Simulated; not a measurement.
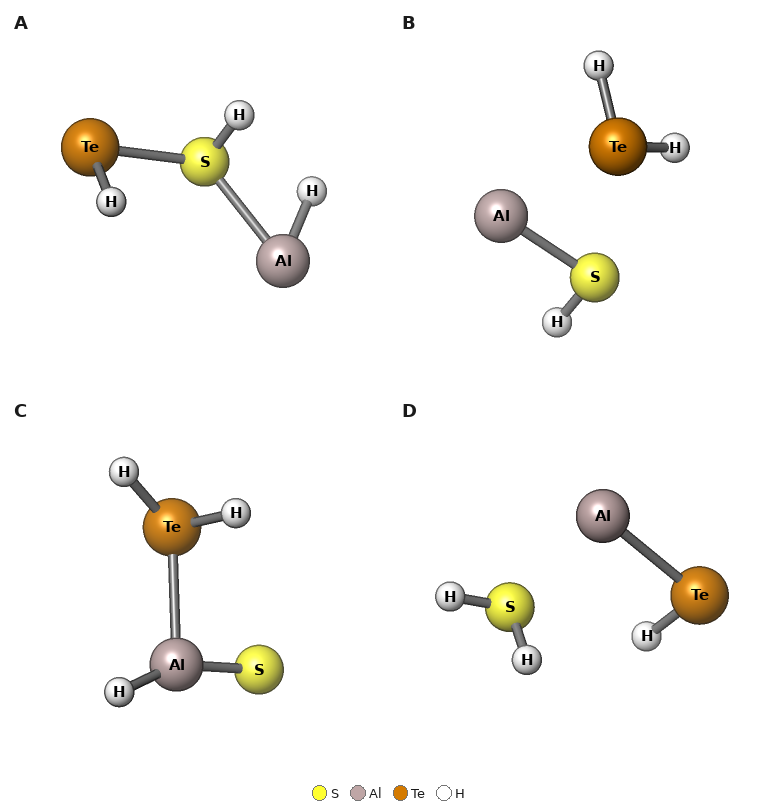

4 stationary structures of one formula. Geometries: PBE-D4/def2-SVP. Electronic energies: PBE-D4/def2-SVP, without zero-point energy. No frequency run is at hand to confirm each as a minimum.

> Which structure is the most stable?

C is lowest (C1); D lies 8.4 kJ/mol above it (C1), B lies 14.7 kJ/mol above it (C1), A lies 143.7 kJ/mol above it (C1).

Cost: 4 timed runs behind this (inputs of 6 atoms) took 21 to 50 s of wall time each, on 2 threads of Arm Neoverse V1. The hosts were shared with other jobs. The program was a development build.
